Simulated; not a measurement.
# Density of states of amorphous SiO₀.₇₁ by PBEsol, PBE, r²SCAN and HSE06

Amorphous SiO₀.₇₁. The cell has 87 atoms. It was melted and quenched with a machine-learned potential, then relaxed with PBE. The same atoms were then run with PBEsol, PBE, r²SCAN and HSE06, each at the Γ point alone. Each curve has its zero at its own highest filled level.

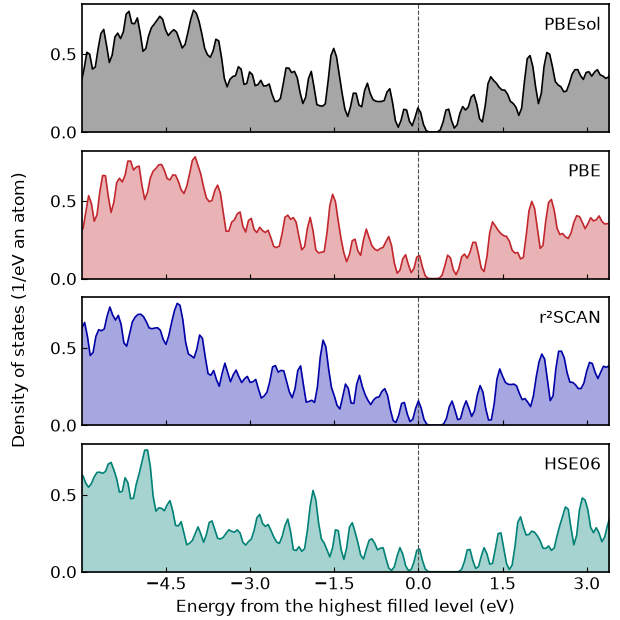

| functional | gap (eV) |
| --- | --- |
| PBEsol | 0.52 |
| PBE | 0.54 |
| r²SCAN | 0.59 |
| HSE06 | 0.90 |

From PBEsol to HSE06 the gap grows by 0.38 eV, from 0.52 to 0.90 eV.

Values given without a source come from calculations.

What the underlying runs cost (SCF and DOS, Si17O12, 87 atoms, k-mesh 1×1×1), all on 4 threads of Arm Neoverse V1, shared host:

| level | cutoff | wall time |
| --- | --- | --- |
| PBE | 420 eV | 23 s |
| HSE06 | 420 eV | 5.1 min |
| r2SCAN | 500 eV | 62 s |
| PBEsol | 420 eV | 20 s |
